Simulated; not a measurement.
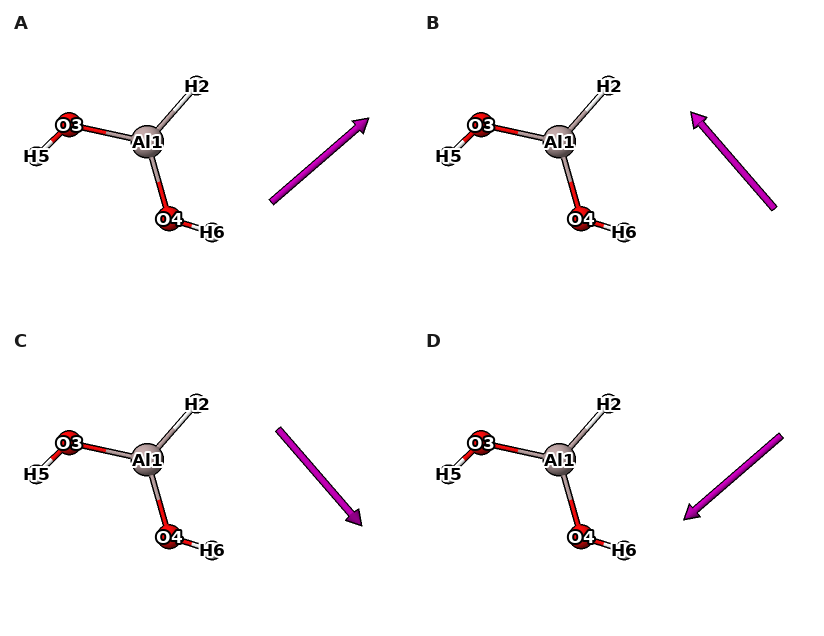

The same molecule four times, each with an arrow. The geometry was computed by an optimisation with PBE0-D4/def2-TZVP. Properties computed with RKS PBE0-D4/def2-TZVP.

Which arrow points along the dipole moment, from the negative to the positive end?

C. The dipole moment is 1.35 D; it points from the side of O3, H5 to the side of H6 (the outermost atoms at the two ends).

Run time: the PBE0-D4/def2-TZVP vibrational analysis behind this (6 atoms in its input) took 18 s of wall time on 4 threads of Arm Neoverse V1. The host was shared with other jobs. The program was a development build.
